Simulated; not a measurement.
**Phonon calculation of Te**

The run: phonon calculation of Te (P4/mmm, 1 atom in the cell). Method and program: DFT PBE, scalar-relativistic, plane waves, PAW.

The structure was made by a generator, so it may or may not be a known phase. The run did not end well. Figures and captions count atoms from 1; the log counts them from 0 in places.

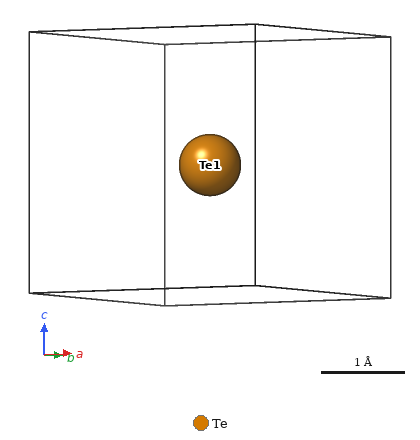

**Figure 1.** The structure as given in the input (ball-and-stick view of the cell of the calculation, seen at an oblique angle; atoms are numbered from 1 in the order of the input).

## The input
```yaml
crystal:
  lattice:
    - [3.2088984743, 0.0, 0.0]
    - [0.0, 3.2088984743, 0.0]
    - [0.0, 0.0, 3.1903021617]
  atoms:
    - { symbol: Te, position: [0.5, 0.5, 0.5] }
basis:
  ecutwfc: 420
kpoints:
  mp_grid: { grid: [16, 16, 20] }
hamiltonian:
  xc: pbe
scf:
  occupations: { method: fermi_dirac, width: 0.15 }
output:
  eigenvalues: true
phonons:
  method: dfpt
  eigenvectors: true
  qmesh: [4, 4, 4]
  temperatures: { t_max: 1000, t_step: 100 }
  qpath:
    path:
      - [[0.0, 0.0, 0.0], [0.0, 0.5, 0.0], [0.5, 0.5, 0.0], [0.0, 0.0, 0.0], [0.0, 0.0, 0.5], [0.0, 0.5, 0.5], [0.5, 0.5, 0.5], [0.0, 0.0, 0.5]]
      - [[0.0, 0.5, 0.0], [0.0, 0.5, 0.5]]
      - [[0.5, 0.5, 0.0], [0.5, 0.5, 0.5]]
    npoints: 8
```

Run on 1 thread of Arm Neoverse N1, 24 GiB of memory available, shared host.

Launch command:
```bash
dft run input.yaml --threads 1 --pin off --max-ram 2560MiB --backend cpu --events-out ev --progress --plain --runs-dir out
```

## Log
```
Engine: dft, aarch64-unknown-linux-gnu
Pseudopotentials: kind: paw
Pseudopotential: Te, paw, valence charge 16, recommended cutoff 420 eV (normal), Te.paw
Functional definition: PBE
  parameter kappa = 0.804
  parameter beta = 0.06672455060314922
  exchange = pbe_x(kappa = kappa, mu = beta*pi^2/3)
  correlation = pbe_c(beta = beta)
Crystal: 1 atoms, lattice volume = 32.851 Å³
Basis set: ecut = 420 eV, 619 PW (Γ), exchange–correlation on 48×48×48 points (8 copies of the dense FFT grid, shifted against one another)
Bands: 12, of which v1, the nominal top of the filled ones, is band 8 counted from 1 (7 counted from 0)
Symmetry: 16 space group operations
k-points: 495 of 5120
Non-local potential: Te, projectors of the file, l = 0: 2, l = 1: 2, l = 2: 2, l = 3: 2
PAW form: soft (Blöchl's): semilocal exchange-correlation on the pseudo side does not see the compensation charge
PAW one-centre angular grid: Te, 590 points (default); XC on 64 Gauss nodes
Initial density: superposition of atomic densities (neutral atoms: chi_scale 0, normalization atom), corrected by the library's trained network
Initial wavefunctions: pseudopotential atomic-orbital guess
Functional: x = pbe(κ = 0.804, μ = 0.2195149727645171), c = pbe(β = 0.06672455060314922)
SCF iter   1: F=—  HF=-6979.936442 eV  |F-HF|=—  |Δ(HF+E_count)|=         —  Δρ=7.75e-4  dr2=2.67e-4  ethr=1.77e-3  ⟨swp⟩=5.2  Hψ=35783  notcnv=0
preconditioner: auto → none  [metal: Δε(μ)=0.025 eV  Ē_g=12.039 eV  σ=0.150 eV  W_gap=0.04  n_scr=6 (ndim 8)  ℏωp=15.9 eV  f_vac=0.022  D(μ)=0.58/eV (n_scr^D=0)  sad-step TF]
SCF iter   2: F=—  HF=-6979.935930 eV  |F-HF|=—  |Δ(HF+E_count)|=   5.12e-4  Δρ=4.37e-4  dr2=7.25e-5  ethr=1.67e-6  ⟨swp⟩=2.1  Hψ=13821  notcnv=0
SCF iter   3: F=—  HF=-6979.935997 eV  |F-HF|=—  |Δ(HF+E_count)|=   6.71e-5  Δρ=1.69e-4  dr2=1.40e-5  ethr=4.53e-7  ⟨swp⟩=3.0  Hψ=10156  notcnv=0
SCF iter   4: F=—  HF=-6979.936003 eV  |F-HF|=—  |Δ(HF+E_count)|=   6.52e-6  Δρ=6.59e-5  dr2=1.84e-6  ethr=8.73e-8  ⟨swp⟩=2.0  Hψ=7331  notcnv=0
SCF iter   5: F=—  HF=-6979.936003 eV  |F-HF|=—  |Δ(HF+E_count)|=   7.04e-7  Δρ=1.74e-5  dr2=1.32e-7  ethr=1.15e-8  ⟨swp⟩=2.3  Hψ=9474  notcnv=0
SCF iter   6: F=—  HF=-6979.936003 eV  |F-HF|=—  |Δ(HF+E_count)|=   8.66e-9  Δρ=1.76e-6  dr2=1.31e-9  ethr=8.25e-10  ⟨swp⟩=2.0  Hψ=9846  notcnv=0
SCF iter   7: F=—  HF=-6979.936003 eV  |F-HF|=—  |Δ(HF+E_count)|=  4.06e-10  Δρ=7.37e-7  dr2=2.53e-10  ethr=8.20e-12  ⟨swp⟩=2.0  Hψ=7549  notcnv=0
SCF iter   8: F=—  HF=-6979.936003 eV  |F-HF|=—  |Δ(HF+E_count)|=  1.40e-10  Δρ=1.85e-7  dr2=1.55e-11  ethr=1.58e-12  ⟨swp⟩=2.0  Hψ=9632  notcnv=0
SCF iter   9: F=-6979.936003 eV  HF=-6979.936003 eV  |F-HF|=4.55e-12  |Δ(HF+E_count)|=  1.46e-11  Δρ=4.67e-8  dr2=1.03e-12  ethr=1.00e-12  ⟨swp⟩=5.9  Hψ=22628  notcnv=0
SCF 1 converged in 9 iterations: F = -6979.936003 eV  dr2 = 1.03e-12
  greatest PAW one-centre occupation: 0.998 electrons in one spin orbital (limit 2), on the Te atom at site 0 (counted from 0), in its partial waves of l = 2
```

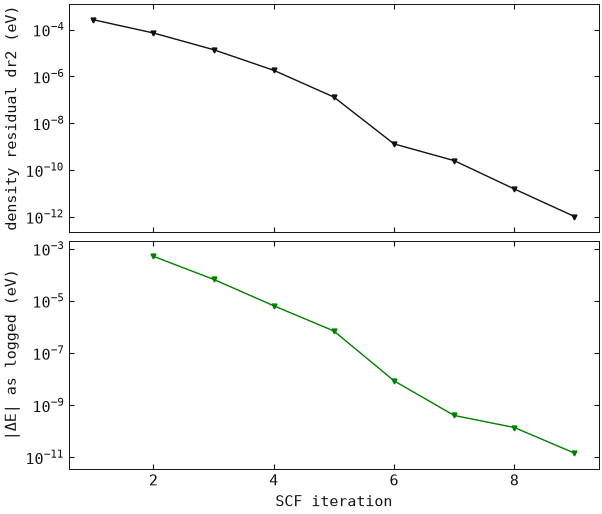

**Figure 2.** Convergence of the self-consistent field: density residual dr2 and size of the energy change against the SCF iteration. The run ended after 9 iterations.

```
NSCF: frozen V_eff on 495 k-points
WARN: eigensolver did not converge in 10 slots of this pass, the one above among them; of largest residual over every band (k=50): 1 band(s) unlocked (lowest unlocked band 11, counted from 0; max residual 5.43e-4 eV among the unlocked bands, 5.43e-4 eV over every band); of lowest unlocked band (k=49): band 11
NSCF: frozen V_eff on 891 k-points
DFPT response loops at q = (0, 0, 0) (fractional): preconditioner auto → Kerker (q_TF=auto, 2.420 Å⁻¹) (partly filled bands, converged f_vac=0.022); β = 1.00, the filter's whole step (`scf.mixing.beta` (0.50) is not read by the response loops under this deck's `scf.mixing.preconditioner`; to damp them name `kerker` or `kerker_dos`, under which they read `scf.mixing.beta`, and type it under 1.00, their step now; both keys bind the ground state too); Broyden in place of MSR1
NSCF: frozen V_eff on 3240 k-points
DFPT response loops at q = (0, 0, 0.25) (fractional): mixed as the last ones told, above
NSCF: frozen V_eff on 1782 k-points
DFPT response loops at q = (0, 0, -0.5) (fractional): mixed as the last ones told, above
NSCF: frozen V_eff on 3168 k-points
DFPT response loops at q = (0, 0.25, 0) (fractional): mixed as the last ones told, above
NSCF: frozen V_eff on 5760 k-points
DFPT response loops at q = (0, 0.25, 0.25) (fractional): mixed as the last ones told, above
phonons.qmesh, q = [0.0000, 0.2500, 0.2500]: its response loops start from zero, take more passes and end by a threshold: the memory limit or budget leaves too little room for the subspace of the ground state's own states beside the solves, or none could be made (phonons.method)
NSCF: frozen V_eff on 3168 k-points
DFPT response loops at q = (0, 0.25, -0.5) (fractional): mixed as the last ones told, above
NSCF: frozen V_eff on 1782 k-points
DFPT response loops at q = (0, -0.5, 0) (fractional): mixed as the last ones told, above
NSCF: frozen V_eff on 3240 k-points
DFPT response loops at q = (0, -0.5, 0.25) (fractional): mixed as the last ones told, above
NSCF: frozen V_eff on 1782 k-points
DFPT response loops at q = (0, -0.5, -0.5) (fractional): mixed as the last ones told, above
NSCF: frozen V_eff on 5632 k-points
DFPT response loops at q = (0.25, 0.25, 0) (fractional): mixed as the last ones told, above
phonons.qmesh, q = [0.2500, 0.2500, 0.0000]: its response loops start from zero, take more passes and end by a threshold: the memory limit or budget leaves too little room for the subspace of the ground state's own states beside the solves, or none could be made (phonons.method)
NSCF: frozen V_eff on 10240 k-points
NSCF: frozen V_eff on 10240 k-points
phonons.qmesh, q = [0.2500, 0.2500, 0.2500]: its response loops start from zero, take more passes and end by a threshold: the memory limit or budget leaves too little room for the subspace of the ground state's own states beside the solves, or none could be made (phonons.method)
NSCF: frozen V_eff on 10240 k-points
Step stopped at a memory limit. What follows is not a result of the run: it is the report of the last solve that finished, which converged after 9 SCF iterations.
Free energy (F): -6979.936003 eV
Harris-Foulkes:  -6979.936003 eV  (|F-HF|=4.55e-12)
Internal energy: -6979.892502 eV  (E = F + TS)
E sigma→0 (E₀):  -6979.914252 eV
Entropy (-TS):   -0.043501 eV (-43.501 meV/atom)
Fermi energy:    9.281060 eV
--- Per-component energies (eV) ---
  E_band       = -258.581531
  E_kinetic    = 179.745041
  E_local      = -1215.900300  (includes V_loc(G=0)·N_el)
  E_nonlocal   = -310.561755
  E_hartree    = 785.495069
  E_xc         = -123.975772
  E_vxc        = -103.669059  (∫ρ·V_xc dr)
  E_paw        = -4661.841603  (= ΣΔE_a)
  E_vpaw       = -379.185359  (= ΣTr[D̂ρ^β])
  E_aug_tail   = -0.000182  (compensation charges beyond the density's cutoff)
  E_ewald      = -1632.852999
  E_smearing   = -0.043501  (= −TS)
  E_closure    = -0.000000  (closes the sum)
  Σ components = -6979.936003   (vs F -6979.936003, Δ=0.00e0)
--- Band table (eV; the first three rows and the last of 495) ---
  k-point 0: bands = ["-28.0824", "-28.0740", "-28.0240", "-28.0240", "-28.0197", "-4.2786", "10.4272", "10.4272", "10.5587", "15.4107", "15.4512", "15.7868"]
  k-point 1: bands = ["-28.0809", "-28.0739", "-28.0243", "-28.0243", "-28.0197", "-4.2489", "10.1886", "10.4541", "10.4541", "15.4391", "15.5832", "16.1214"]
  k-point 2: bands = ["-28.0766", "-28.0738", "-28.0254", "-28.0254", "-28.0196", "-4.1604", "9.3266", "10.5333", "10.5333", "15.5241", "15.7165", "17.1374"]
  k-point 494: bands = ["-28.0540", "-28.0540", "-28.0486", "-27.9907", "-27.9860", "0.9845", "6.2813", "6.3742", "6.3742", "13.7863", "13.7863", "13.8417"]
End of that report.
Error: memory limit exceeded: the `dfpt response` phase needs 2.95 GiB against the run's memory maximum of 2.50 GiB; largest carriers: scf state 1.18 GiB, plane-wave basis 0.43 GiB, retained responses 0.42 GiB, fixed right-hand sides 0.42 GiB, unmodelled-tail allowance 0.28 GiB; wavefunction blocks cannot be spilled: a `phonons` calculation is not among those that spill (`scf`, `evaluate`, and `md` and `relax` at a fixed cell)
with nothing else changed it takes a maximum of at least 2.96 GiB, with nothing to spare, and 3.25 GiB leaves up to a tenth: --max-ram 3.25GiB where that set the maximum, else more of the term that did, and with no share typed, where 3.25 GiB is over 0.88 of the host's memory or its container's limit, a share of 0.88 or more that holds the maximum too (--max-ram-frac F), where one does; The budget is ten elevenths of this run's memory maximum, which was set by `override`, `--max-ram`. Only more of that lifts it, as far as the next of its terms, where there is one: `probe`, the memory found free on the host or within its container's limit (plus what this process already holds); `hard-limit-fraction`, `--max-ram-frac`'s share of the host's memory or its container's limit, at most the whole. Or run on fewer --threads (every phase holds memory for each worker), or reduce the deck (k-points, bands, cutoff, basis.xc_grid; a resume cannot: its deck is fixed); --dry-run prints the memory plan (there is none under scf.eigensolver.kind: dense, nor of a phonons: deck that is refused for the q-mesh of its integrals; under relax.cell it leaves out what runs after the relaxation; the manual's page Python interface lists what else it leaves out, under The engine at run.memory_plan())
```

## Outcome

- outcome: ended with an error
- space group (tolerance 0.01 Å): P4/mmm (123)
- wall time: 51 min
- peak memory: 2.1 GiB

## Diagnosis

The run ended with an error: “memory limit exceeded: the `dfpt response` phase needs 2.95 GiB against the run's memory maximum of 2.50 GiB; largest carriers: scf state 1.18 GiB, plane-wave basis 0.43 GiB, retained responses 0.42 GiB, fixed right-hand sides 0.42 GiB, unmodelled-tail allowance 0.28 GiB …” Results for this metal are sensitive to the k-point mesh. Warnings of the run: the eigensolver left some states unconverged.
